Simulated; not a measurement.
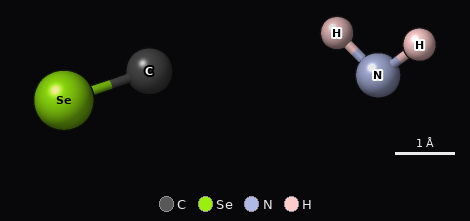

*The structure as given in the input (ball-and-stick view, seen at an oblique angle).*

## Single-point calculation, with input and output: CH2NSe (charge −1)

The run: single-point calculation of CH2NSe, charge −1. Method and program: r2SCAN50/def2-SVP, RKS, dispersion D4.

**The input**
```yaml
crystal:
  periodic: [false, false, false]
  atoms:
    - symbol: C
      position_ang: [0.000000, 0.000000, -0.827130]
    - symbol: Se
      position_ang: [0.000000, 0.000000, 0.827130]
    - symbol: "N"
      position_ang: [2.311900, 0.342790, -4.057620]
    - symbol: H
      position_ang: [2.699480, 1.074220, -4.666150]
    - symbol: H
      position_ang: [1.452980, 0.789730, -3.714010]
basis:
  gaussian:
    orbitals: def2-SVP
total_charge: -1
hamiltonian:
  xc: {name: r2SCAN50}
  dispersion: d4
```

Launch command:
```bash
dft run molecule.yaml --threads 1 --pin off --max-ram 2610MiB --events-out events.jsonl --progress --plain --runs-dir runs
```

**Output**
```
Functional definition: r2SCAN50
  name "r2SCAN50"
  parameter a = 0.5
  parameter k0 = 0.174
  parameter k1 = 0.065
  parameter a1 = 4.9479
  exchange = (1 - a)*r2scan_x(k0 = k0, k1 = k1, a1 = a1) + a*exact_x
  correlation = r2scan_c
701 factors; integrals over basis functions are off by at most 9.8e-4 eV
mean field evaluation 1: about -67886.5669 eV, gradient 3.7e1 eV
mean field evaluation 2: about -67758.3207 eV, gradient 1.2e2 eV
mean field evaluation 4: about -67888.7263 eV, gradient 1.8e1 eV
mean field evaluation 8: about -67881.2762 eV, gradient 4.9e1 eV
mean field evaluation 16: about -67890.2509 eV, gradient 4.4e-2 eV
mean field evaluation 32: about -67884.7197 eV, gradient 3.7e1 eV
mean field -67890.25091129 eV, -2494.9207033251 hartree, gradient 2.3e-6 eV, S^2 0.000000; 2 other end points of the search recorded, 0 dependent functions left out
reference -67890.25091604 eV, -2494.9207034994 hartree; 25, 25 occupied and 45, 45 virtual orbitals, 701 factors
Total energy: -67890.27021318 eV, -2494.9214126564 hartree
```

**Summary**

```csv
quantity,value
outcome,converged
total energy,−2494.921413 hartree
SCF energy,−2494.920703 hartree
dispersion energy,−0.000709 hartree
basis functions,70
SCF solution under orbital rotations,stable
hardware,"1 thread of Intel Xeon @ 2.50GHz (Skylake/Cascade Lake), 189 GiB of memory available, shared host"
wall time,11 s
peak memory,0.15 GiB
```
